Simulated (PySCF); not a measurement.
Excited-state calculation, with input and output: ZrHSCl$_{4}$ (charge −1)

System: ZrHSCl$_{4}$, charge −1.
Method: TDDFT PBE/pcseg-2 Zr:def2-SVP, vertical, gas phase, core orbitals frozen in the response (PySCF 2.14.0).

The geometry comes from this level: PBE0-D3(BJ)/def2-SVP.

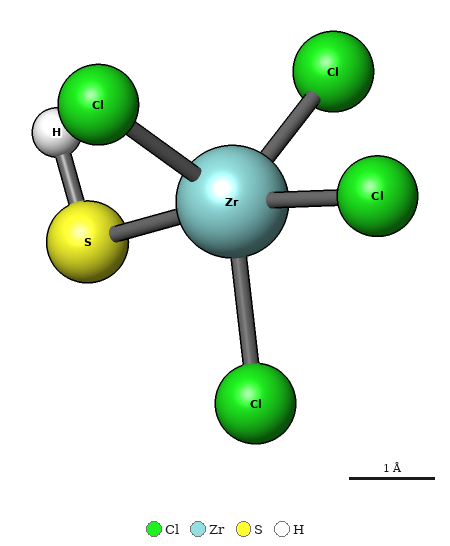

Figure 1. The structure (ball-and-stick view, seen at a tilt). Sticks mark near contacts.

### Input file
```
{"job": {"kind": "uv", "xc": "PBE", "basis": {"default": "pcseg-2", "Zr": "def2-SVP"}, "nstates": 3, "ntriplets": 0, "tda": false, "grid": 4, "scf": {"guess": "sap"}}, "charge": -1, "multiplicity": 1, "parts": [{"atoms": "0-4", "charge": 0, "multiplicity": 1}, {"atoms": "5-6", "charge": -1, "multiplicity": 1}]}
Cl     1.379090     1.776961    -1.494947
Zr    -0.000309     0.699174     0.135233
Cl     0.613244     0.323966     2.429859
Cl    -2.141912     0.162361    -0.782164
Cl     0.909104    -1.507467    -0.402174
S     -0.818749     2.894710     1.075927
H     -1.266368     3.373616    -0.108731
```

The first line tells a small driver script what to run in PySCF; the rest is the geometry in Å.

Run as:
```bash
OMP_NUM_THREADS=1 python <driver script> task.json out
```

### The program's output
```
final grid: 192024 points
cycle   1  E = -2170.5856954951  dE =  2.550e+01  |g| = 1.267e+01  |ddm| = 1.231e+02
cycle   2  E = -2202.8680469568  dE = -3.228e+01  |g| = 1.147e+01  |ddm| = 4.793e+01
cycle   3  E = -2264.3462097032  dE = -6.148e+01  |g| = 6.002e+00  |ddm| = 2.549e+01
cycle   4  E = -2199.4132410772  dE =  6.493e+01  |g| = 1.496e+01  |ddm| = 1.756e+01
cycle   5  E = -2260.1120277935  dE = -6.070e+01  |g| = 8.101e+00  |ddm| = 1.069e+01
cycle   6  E = -2284.3146740038  dE = -2.420e+01  |g| = 2.780e+00  |ddm| = 8.218e+00
cycle   7  E = -2277.2965867649  dE =  7.018e+00  |g| = 3.343e+00  |ddm| = 6.930e+00
cycle   8  E = -2286.1029639308  dE = -8.806e+00  |g| = 7.429e-01  |ddm| = 6.979e+00
cycle   9  E = -2285.5878452402  dE =  5.151e-01  |g| = 1.397e+00  |ddm| = 1.974e+00
cycle  10  E = -2286.2867310602  dE = -6.989e-01  |g| = 1.477e-01  |ddm| = 1.601e+00
cycle  11  E = -2286.2884484678  dE = -1.717e-03  |g| = 1.126e-01  |ddm| = 2.713e-01
cycle  12  E = -2286.2927834408  dE = -4.335e-03  |g| = 2.652e-02  |ddm| = 1.681e-01
cycle  13  E = -2286.2929695267  dE = -1.861e-04  |g| = 1.138e-02  |ddm| = 3.835e-02
cycle  14  E = -2286.2930006355  dE = -3.111e-05  |g| = 4.589e-03  |ddm| = 1.606e-02
cycle  15  E = -2286.2930068754  dE = -6.240e-06  |g| = 8.062e-04  |ddm| = 5.383e-03
cycle  16  E = -2286.2930070334  dE = -1.580e-07  |g| = 4.144e-04  |ddm| = 1.229e-03
cycle  17  E = -2286.2930070811  dE = -4.766e-08  |g| = 8.700e-05  |ddm| = 4.799e-04
cycle  18  E = -2286.2930070834  dE = -2.330e-09  |g| = 1.729e-05  |ddm| = 1.083e-04
cycle  19  E = -2286.2930070835  dE = -4.729e-11  |g| = 1.001e-05  |ddm| = 2.185e-05
converged SCF energy = -2286.2930070835

Static polarisability (au): isotropic 124.302, principal 109.168 118.722 145.017

Singlet excitations
state   eV       nm        f      main configurations
  1   3.0676    404.2   0.00135   H->L 1.00
  2   3.6273    341.8   0.02384   H->L+1 0.47, H-1->L 0.41, H->L+3 0.10
  3   3.6664    338.2   0.00137   H->L+2 0.98

== part 1 alone, relaxed ==
final grid: 147624 points
cycle   1  E = -1806.4255035649  dE =  3.297e+00  |g| = 1.163e+01  |ddm| = 8.998e+01
cycle   2  E = -1821.0904263013  dE = -1.466e+01  |g| = 1.036e+01  |ddm| = 4.196e+01
cycle   3  E = -1885.4187627201  dE = -6.433e+01  |g| = 2.962e+00  |ddm| = 1.836e+01
cycle   4  E = -1876.1288553696  dE =  9.290e+00  |g| = 5.788e+00  |ddm| = 6.631e+00
cycle   5  E = -1885.4542802517  dE = -9.325e+00  |g| = 2.957e+00  |ddm| = 3.842e+00
cycle   6  E = -1886.3200843852  dE = -8.658e-01  |g| = 2.233e+00  |ddm| = 5.835e-01
cycle   7  E = -1887.3896485310  dE = -1.070e+00  |g| = 7.064e-01  |ddm| = 2.107e+00
cycle   8  E = -1887.5080421359  dE = -1.184e-01  |g| = 2.554e-01  |ddm| = 9.279e-01
cycle   9  E = -1887.5257407229  dE = -1.770e-02  |g| = 6.692e-02  |ddm| = 3.349e-01
cycle  10  E = -1887.5270831180  dE = -1.342e-03  |g| = 1.969e-02  |ddm| = 9.171e-02
cycle  11  E = -1887.5271978711  dE = -1.148e-04  |g| = 6.004e-03  |ddm| = 2.352e-02
cycle  12  E = -1887.5272059076  dE = -8.037e-06  |g| = 2.583e-03  |ddm| = 6.590e-03
cycle  13  E = -1887.5272079100  dE = -2.002e-06  |g| = 3.507e-04  |ddm| = 2.612e-03
cycle  14  E = -1887.5272079471  dE = -3.709e-08  |g| = 8.292e-05  |ddm| = 3.734e-04
cycle  15  E = -1887.5272079487  dE = -1.685e-09  |g| = 9.878e-06  |ddm| = 7.681e-05
cycle  16  E = -1887.5272079488  dE = -2.501e-11  |g| = 3.897e-06  |ddm| = 1.235e-05
converged SCF energy = -1887.5272079488

Static polarisability (au): isotropic 89.493, principal 89.308 89.571 89.600

Singlet excitations
state   eV       nm        f      main configurations
  1   4.8629    255.0   0.00000   H->L 0.91
  2   4.8667    254.8   0.00000   H-1->L+1 0.51, H-2->L 0.21, H-2->L+1 0.16
  3   4.8669    254.7   0.00000   H-2->L+1 0.53, H-1->L 0.21, H-1->L+1 0.20

== part 2 alone, relaxed ==
final grid: 44400 points
cycle   1  E = -398.4335950507  dE =  7.779e-02  |g| = 8.377e-01  |ddm| = 1.867e+00
cycle   2  E = -398.3621932265  dE =  7.140e-02  |g| = 1.067e+00  |ddm| = 2.143e+00
cycle   3  E = -398.6608845523  dE = -2.987e-01  |g| = 6.819e-02  |ddm| = 1.100e+00
cycle   4  E = -398.6626171981  dE = -1.733e-03  |g| = 1.984e-02  |ddm| = 1.188e-01
cycle   5  E = -398.6627296769  dE = -1.125e-04  |g| = 1.128e-02  |ddm| = 3.746e-02
cycle   6  E = -398.6627677054  dE = -3.803e-05  |g| = 7.184e-04  |ddm| = 1.373e-02
cycle   7  E = -398.6627679009  dE = -1.955e-07  |g| = 7.466e-05  |ddm| = 9.542e-04
cycle   8  E = -398.6627679023  dE = -1.372e-09  |g| = 2.953e-06  |ddm| = 6.307e-05
cycle   9  E = -398.6627679023  dE = -2.558e-12  |g| = 1.586e-07  |ddm| = 3.620e-06
converged SCF energy = -398.6627679023

Static polarisability (au): isotropic 20.209, principal 18.201 18.201 24.223

Singlet excitations
state   eV       nm        f      main configurations
  1   4.1026    302.2   0.04713   H-1->L 1.00
  2   4.1026    302.2   0.04713   H->L 1.00
  3   7.7145    160.7   0.05972   H-1->L+1 0.99
```

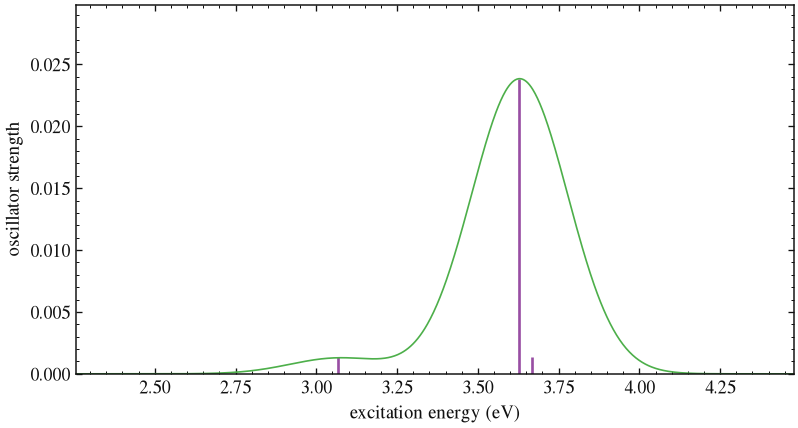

Figure 2. Computed excitations as sticks (degenerate states added up, dark ones marked on the axis), with a Gaussian envelope of 0.35 eV full width at half maximum, scaled to the tallest. Of the 3 states the lowest lies at 3.07 eV (f = 0.001); the strongest line is at 3.63 eV, or 342 nm (f = 0.024).

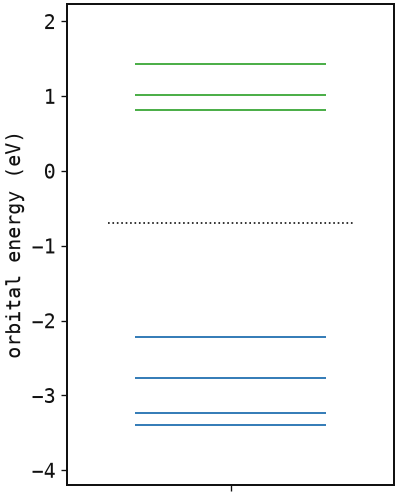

Figure 3. Orbital energies near the frontier; the dotted line parts filled from empty levels, and levels within 0.02 eV of each other stand side by side. Highest filled −2.22 eV, lowest empty 0.82 eV, 3.04 eV apart.

### Summary

- outcome: converged
- total energy: −2286.293007 hartree
- HOMO: −2.22 eV
- LUMO: 0.82 eV
- mean polarisability: 124.30 a.u.
- lowest excitation: 3.07 eV
- hardware: 1 CPU thread, shared host
- wall time: 2.8 min
- peak memory: 0.74 GiB

### Notes

Spin–orbit coupling is left out, which matters for the heavy atoms.

Hardware used: one thread of Arm Neoverse N1. The machine was shared with other jobs.
